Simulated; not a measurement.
# P, As and Sb: how the bands change down the column

P, As and Sb in single layers of one structure, each calculated with the PBE functional. They differ in one element alone, P, As and Sb, which stand in one column of the periodic table. Each panel has its zero at its own valence-band top.

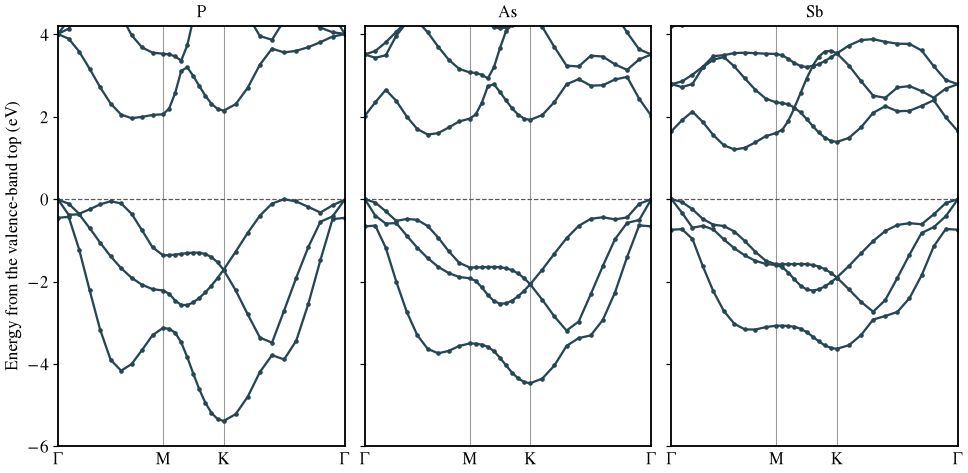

| compound | a (Å) | gap on the path (eV) | kind | valence top | conduction bottom |
| --- | --- | --- | --- | --- | --- |
| P | 3.25 | 1.97 | indirect | between Γ and K (about 50 % of the way from Γ) | between M and Γ (about 30 % of the way from M) |
| As | 3.58 | 1.57 | indirect | Γ | between M and Γ (about 40 % of the way from M) |
| Sb | 4.08 | 1.21 | indirect | Γ | between M and Γ (about 40 % of the way from M) |

From P to Sb the gap falls at each step, from 1.97 to 1.21 eV. All three gaps are indirect on this path. Spin–orbit coupling is left out, which matters most for the heaviest of them.

Measured cost of the runs behind these results (SCF and bands, PBE, 2 atoms, k-mesh 6×6×1, cutoff 420 eV), all on 4 threads of Arm Neoverse V1, shared host:

| formula | wall time |
| --- | --- |
| P | 1.1 s |
| As | 1.7 s |
| Sb | 2.2 s |
